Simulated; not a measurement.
# C4H9Br (1-bromobutane): PBE0/6-31G(d) (spherical functions)

Aim: the electronic atomisation energy of C4H9Br (1-bromobutane) at PBE0/6-31G* (spherical functions), from 4 runs. 

The results are computed with an electronic-structure code.

42 further runs of the same task are left out: 42 set aside as unsound or not needed. Runs told in other sessions of the task aren't counted.

## (1) The system as given

C4H9Br: 14 atoms, total charge 0, spin state singlet. As SMILES, `CCCCBr`. The coordinates come from a PBE0-D4/def2-TZVP relaxation. This is one conformer, not always the lowest.

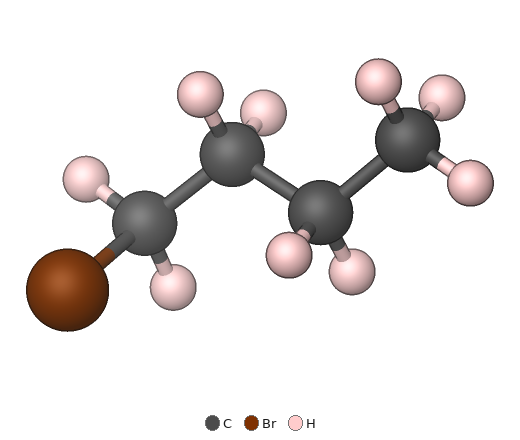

The structure, seen from a chosen angle (carbon dark grey, bromine brown, hydrogen pink).

## (2) The energy at PBE0/6-31G(d) (spherical functions)

File input.yaml:

```yaml
crystal:
  periodic: [false, false, false]
  atoms:
    - symbol: C
      position_ang: [-1.516500, 0.760050, 0.991960]
    - symbol: C
      position_ang: [-0.650650, 0.363290, -0.190420]
    - symbol: C
      position_ang: [0.578470, -0.424140, 0.228600]
    - symbol: C
      position_ang: [1.459110, -0.870240, -0.912380]
    - symbol: Br
      position_ang: [2.304120, 0.629030, -1.836590]
    - symbol: H
      position_ang: [-1.867060, -0.118230, 1.541580]
    - symbol: H
      position_ang: [-0.959630, 1.387090, 1.693700]
    - symbol: H
      position_ang: [-2.395290, 1.322980, 0.670930]
    - symbol: H
      position_ang: [-0.334750, 1.256960, -0.736500]
    - symbol: H
      position_ang: [-1.237300, -0.236170, -0.896350]
    - symbol: H
      position_ang: [1.172270, 0.156930, 0.941720]
    - symbol: H
      position_ang: [0.263390, -1.333560, 0.758370]
    - symbol: H
      position_ang: [0.898830, -1.401790, -1.680720]
    - symbol: H
      position_ang: [2.285010, -1.492170, -0.573910]
basis:
  gaussian:
    orbitals: 6-31G_st_-spherical.json
total_charge: 0
magnetization:
  spin_polarized: false
hamiltonian:
  xc: {name: PBE0}
accuracy: high
output: {orbitals: {seedname: orbitals}}
```

The basis set 6-31G* is read from a file made from the Basis Set Exchange's data (not shown).

Command:

```bash
$ dft run input.yaml --threads 1 --pin off --max-ram 3480MiB --events-out events.jsonl --progress --plain --runs-dir runs
```

What it wrote:

```text
Warning: RAYON_NUM_THREADS=1 ignored (pool sized by the plan → 1); use --threads N
Functional definition: PBE0
  name "PBE0"
  parameter a = 0.25
  parameter kappa = 0.804
  parameter beta = 0.06672455060314922
  exchange = (1 - a)*pbe_x(kappa = kappa, mu = beta*pi^2/3) + a*exact_x
  correlation = pbe_c(beta = beta)
2548 factors; integrals over basis functions are off by at most 1.3e-8 eV
mean field evaluation 1: about -74314.0335 eV, gradient 4.7e1 eV
mean field evaluation 2: about -74312.4364 eV, gradient 5.3e1 eV
mean field evaluation 4: about -74319.4876 eV, gradient 2.1e0 eV
mean field evaluation 8: about -74319.8367 eV, gradient 1.9e-1 eV
mean field evaluation 16: about -74319.8368 eV, gradient 5.2e-5 eV
mean field -74319.83682808 eV, -2731.2036276373 hartree, gradient 8.9e-8 eV, S^2 0.000000; 0 other end points of the search recorded, 0 dependent functions left out
reference -74319.83683015 eV, -2731.2036277133 hartree; 34, 34 occupied and 72, 72 virtual orbitals, 2548 factors
Total energy: -74319.83683015 eV, -2731.2036277133 hartree
```

It took 8.4 s on 1 thread of Intel Xeon 6975P-C (Granite Rapids), shared host; peak memory 0.48 GiB.

## (3) The Br atom at the same level

File job.yaml:

```yaml
crystal:
  periodic: [false, false, false]
  atoms:
    - {symbol: Br, position_ang: [0.000000, 0.000000, 0.000000]}
basis:
  gaussian: {orbitals: 6-31G_st_-spherical.json}
total_charge: 0
magnetization: {spin_polarized: true, initial_magnetization: 1}
hamiltonian: {xc: {name: PBE0}}
accuracy: high
```

The basis set 6-31G* is read from a file made from the Basis Set Exchange's data (not shown).

Command:

```bash
$ dft run job.yaml --threads 1 --pin off --max-ram 3480MiB --events-out events.jsonl --progress --plain --runs-dir runs
```

What it wrote:

```text
Warning: RAYON_NUM_THREADS=1 ignored (pool sized by the plan → 1); use --threads N
Functional definition: PBE0
  name "PBE0"
  parameter a = 0.25
  parameter kappa = 0.804
  parameter beta = 0.06672455060314922
  exchange = (1 - a)*pbe_x(kappa = kappa, mu = beta*pi^2/3) + a*exact_x
  correlation = pbe_c(beta = beta)
308 factors; integrals over basis functions are off by at most 4.8e-9 eV
mean field evaluation 1: about -70028.5518 eV, gradient 3.1e0 eV
mean field evaluation 2: about -70028.6001 eV, gradient 7.5e-1 eV
mean field evaluation 4: about -70028.6033 eV, gradient 2.2e-1 eV
mean field evaluation 8: about -70028.6034 eV, gradient 9.5e-4 eV
mean field evaluation 16: about -70028.6034 eV, gradient 2.1e-8 eV
mean field -70028.60344629 eV, -2573.5037095588 hartree, gradient 2.1e-8 eV, S^2 0.751979; 0 other end points of the search recorded, 0 dependent functions left out
reference -70028.60344756 eV, -2573.5037096055 hartree; 18, 17 occupied and 14, 15 virtual orbitals, 308 factors
Total energy: -70028.60344756 eV, -2573.5037096055 hartree
```

Run time: 0.76 s. Hardware: 1 thread of Intel Xeon 6975P-C (Granite Rapids), shared host.

## (4) The C atom, same level

File molecule.yaml:

```yaml
crystal:
  periodic: [false, false, false]
  atoms:
    - {symbol: C, position_ang: [0.000000, 0.000000, 0.000000]}
basis:
  gaussian: {orbitals: 6-31G_st_-spherical.json}
magnetization: {spin_polarized: true, initial_magnetization: 2}
hamiltonian: {xc: {name: PBE0}}
accuracy: high
```

The basis set 6-31G* is read from a file made from the Basis Set Exchange's data (not shown).

Command:

```bash
$ dft run molecule.yaml --threads 1 --pin off --max-ram 3480MiB --events-out events.jsonl --progress --plain --runs-dir runs
```

What it wrote:

```text
Warning: RAYON_NUM_THREADS=1 ignored (pool sized by the plan → 1); use --threads N
Functional definition: PBE0
  name "PBE0"
  parameter a = 0.25
  parameter kappa = 0.804
  parameter beta = 0.06672455060314922
  exchange = (1 - a)*pbe_x(kappa = kappa, mu = beta*pi^2/3) + a*exact_x
  correlation = pbe_c(beta = beta)
96 factors; integrals over basis functions are off by at most 1.1e-9 eV
mean field evaluation 1: about -1028.3190 eV, gradient 3.5e0 eV
mean field evaluation 2: about -1028.3822 eV, gradient 6.9e-1 eV
mean field evaluation 4: about -1028.3849 eV, gradient 2.0e-1 eV
mean field evaluation 8: about -1028.3852 eV, gradient 1.3e-5 eV
mean field -1028.38517654 eV, -37.7924581732 hartree, gradient 2.5e-8 eV, S^2 2.001901; 0 other end points of the search recorded, 0 dependent functions left out
reference -1028.38517752 eV, -37.7924582094 hartree; 4, 2 occupied and 10, 12 virtual orbitals, 96 factors
Total energy: -1028.38517752 eV, -37.7924582094 hartree
```

It took 0.16 s on 1 thread of Intel Xeon 6975P-C (Granite Rapids), shared host.

## (5) The H atom, same level

File in.yaml:

```yaml
crystal:
  periodic: [false, false, false]
  atoms:
    - {symbol: H, position_ang: [0.000000, 0.000000, 0.000000]}
basis:
  gaussian: {orbitals: "6-31G*"}
accuracy: high
total_charge: 0
hamiltonian: {xc: pbe0}
magnetization: {spin_polarized: true, initial_magnetization: 1}
```

Run the same way, it converges to -0.49911 Eh (log not shown).

## (6) Outcome

Level: PBE0/6-31G* (spherical functions).

```
                     quantity           value
       molecule: total energy  -2731.20363 Eh
        molecule: HOMO energy        -7.67 eV
        molecule: LUMO energy         0.40 eV
      molecule: HOMO–LUMO gap         8.07 eV
        Br atom: total energy  -2573.50371 Eh
                Br atom: ⟨S²⟩           0.752
         C atom: total energy    -37.79246 Eh
                 C atom: ⟨S²⟩           2.002
         H atom: total energy     -0.49911 Eh
                 H atom: ⟨S²⟩           0.750
electronic atomisation energy       55.460 eV
```

In words: Taking the molecule apart into free atoms costs 55.46 eV (5351 kJ/mol), before zero-point energy and without spin-orbit coupling.
